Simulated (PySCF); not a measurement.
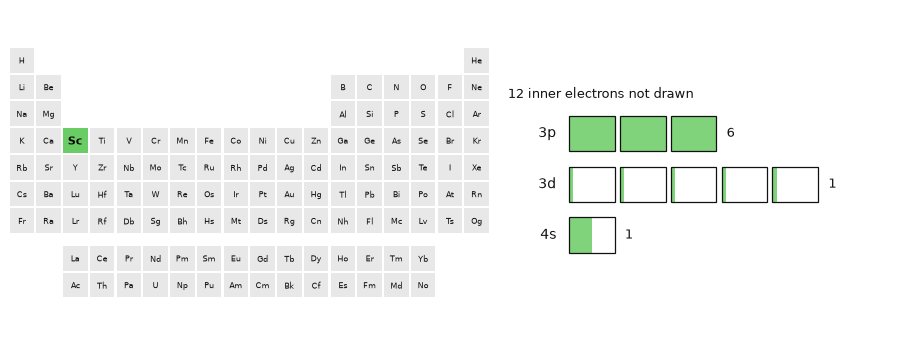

Figure 1. Left, the place of scandium in the periodic table; right, the outer shells of the nominal configuration: a box for each of the 2l + 1 orbitals, shaded by the share of the shell that is filled, with the electron count at the right.

## Sc⁺: atomic calculation

- system: Sc⁺, configuration 1s2 2s2 2p6 3s2 3p6 3d1 4s1, multiplicity 3.
- method: unrestricted PW91, x2c-TZVPPall, spin-free X2C-1e, Gaussian nucleus (PySCF)

**Input**
```python
from pyscf import gto, scf, dft, mp, cc
import basis_set_exchange as bse
mol = gto.M(atom="Sc 0 0 0", charge=1, spin=2, symmetry="D2h",
            basis=gto.basis.parse(bse.get_basis("x2c-TZVPPall", elements=["Sc"], fmt="nwchem")),
            nucmod="G")
mf = dft.UKS(mol, xc="PW91,PW91").sfx2c1e()
mf.irrep_nelec = {'Ag': (4, 3), 'B1g': (1, 0), 'B1u': (2, 2), 'B2u': (2, 2), 'B3u': (2, 2)}
mf.kernel()
```

The script is an equivalent of what the driver set up; the driver started from orbitals of its own, so the log can be shorter than this script's would be, and it computed the properties (radii, ⟨L²⟩, response) afterwards. It held the occupations shell by shell, which the script's counts by irreducible representation don't always enforce.

**Log (extracts)**
```
damping factor = 0
level_shift factor = 0
DIIS = <class 'pyscf.scf.diis.CDIIS'>
diis_start_cycle = 1
diis_space = 10
diis_damp = 0
SCF conv_tol = 1e-09
SCF conv_tol_grad = None
number electrons alpha = 11  beta = 9
XC functionals = PW91,PW91
    J. P. Perdew. In P. Ziesche and H. Eschrig, editors, Proceedings of the 75. WE-Heraeus-Seminar and 21st Annual International Symposium on Electronic Structure of Solids, 11. Berlin, 1991. Akademie Verlag.
    J. P. Perdew, J. A. Chevary, S. H. Vosko, K. A. Jackson, M. R. Pederson, D. J. Singh, and C. Fiolhais.,  Phys. Rev. B 46, 6671 (1992)
    J. P. Perdew, J. A. Chevary, S. H. Vosko, K. A. Jackson, M. R. Pederson, D. J. Singh, and C. Fiolhais.,  Phys. Rev. B 48, 4978 (1993)
    J. P. Perdew. In P. Ziesche and H. Eschrig, editors, Proceedings of the 75. WE-Heraeus-Seminar and 21st Annual International Symposium on Electronic Structure of Solids, 11. Berlin, 1991. Akademie Verlag.
    J. P. Perdew, J. A. Chevary, S. H. Vosko, K. A. Jackson, M. R. Pederson, D. J. Singh, and C. Fiolhais.,  Phys. Rev. B 46, 6671 (1992)
    J. P. Perdew, J. A. Chevary, S. H. Vosko, K. A. Jackson, M. R. Pederson, D. J. Singh, and C. Fiolhais.,  Phys. Rev. B 48, 4978 (1993)
cycle= 1 E= -763.954461413907  delta_E= -0.00644  |g|= 0.0136  |ddm|= 0.252
cycle= 2 E= -763.954508121182  delta_E= -4.67e-05  |g|= 0.00921  |ddm|= 0.0208
cycle= 3 E= -763.9545362218  delta_E= -2.81e-05  |g|= 0.000994  |ddm|= 0.0121
cycle= 4 E= -763.954536550629  delta_E= -3.29e-07  |g|= 9.48e-05  |ddm|= 0.00248
cycle= 5 E= -763.954536549303  delta_E= 1.33e-09  |g|= 4.64e-05  |ddm|= 0.00154
cycle= 6 E= -763.954536541536  delta_E= 7.77e-09  |g|= 5.29e-06  |ddm|= 0.000747
cycle= 7 E= -763.954536541477  delta_E= 5.89e-11  |g|= 8.82e-08  |ddm|= 6.25e-05
converged SCF energy = -763.954536541477  <S^2> = 2.0003287  2S+1 = 3.0002191
```

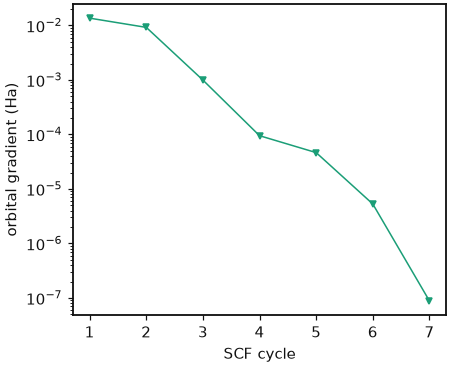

Figure 2. Convergence: orbital gradient against the SCF cycle. The residual falls at every step. It goes from 0.014 to 8.8×10⁻⁸ in 7 steps.

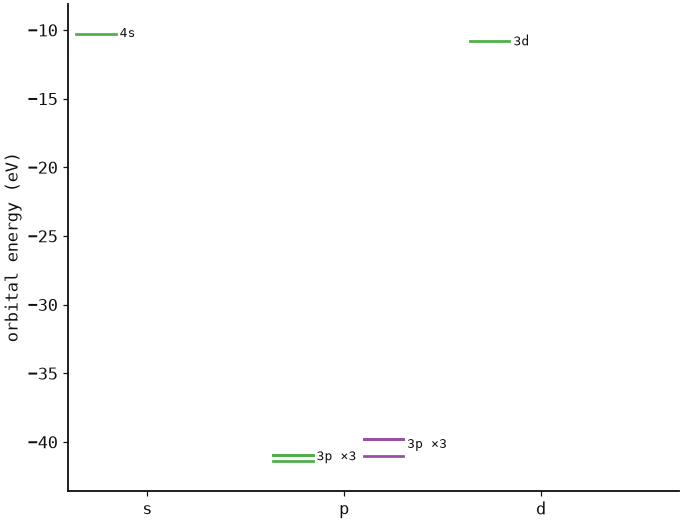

Figure 3. Orbital energies of the mean field, from the top down to −41.4 eV, by angular momentum, α spin at the left of each column and β at the right; ×n counts the orbitals under one label. Empty levels that the record names by l alone aren't drawn. The highest filled orbital is 4s α at −10.3 eV, the lowest empty one d α at −10.7 eV.

**Results in brief**

```tsv
quantity	value
outcome	converged
total energy	−763.954537 hartree
⟨S²⟩	2.000
⟨L²⟩	6.01
SCF iterations	7
hardware	1 CPU thread, shared host
CPU time	1.9 s (integrals apart)
```

**Remarks**

The driver held the occupations shell by shell, and empty d levels lie below the filled 4s. The script shown fixes the counts by irreducible representation only, so by itself it can fall to another configuration.
